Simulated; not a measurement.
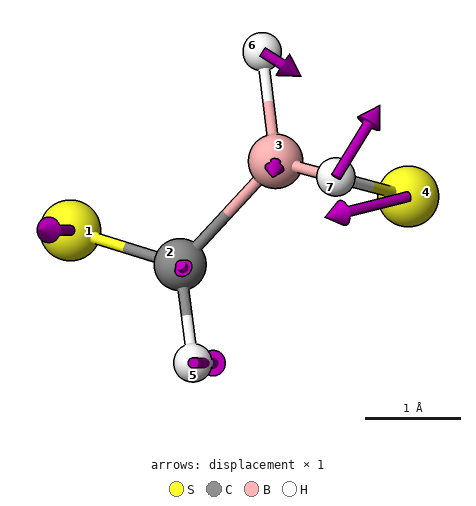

A relaxation of CH₃BS₂ (coarse preliminary run). The starting structure is drawn; purple arrows show the displacements, at their true length. The two geometries are superimposed by the best rigid fit.

Style: ball-and-stick. Shown from a free direction.

The start comes from a force field.

Theory: RKS PBE-D4/def2-SVP. (force threshold 0.03 eV/Å; at most 200 steps)

What did the optimiser do to the structure, and how much energy did it gain?

After 21 accepted moves (24 points after the start) the energy has fallen by 38.1 kcal/mol. The largest force component goes from 8.8 to 0.0094 eV/Å. The line search rejected the trial steps at points 10, 17, 19 of the run, counted from 0. The atom that moves furthest after the best rigid fit is S4 (1.09 Å). Largest moves by element: S 1.09 Å, H 1.06 Å, B 0.23 Å, C 0.22 Å. Some distances before and after: S1–C2 1.481 → 1.641 Å, B3–S4 1.882 → 1.797 Å, C2–H5 1.097 → 1.112 Å, B3–H6 1.207 → 1.214 Å. Bond angles that change, for instance: S1–C2–B3 120.5° → 110.6°, B3–C2–H5 119.3° → 127.5°, S4–B3–H6 116.5° → 120.0°. Among other motions, groups turn about B3–S4 by about 85°, C2–B3 by about 75°.

The run behind this (7 atoms in its input) took 29 s of wall time on 4 threads (processor not recorded). The program was a development build.
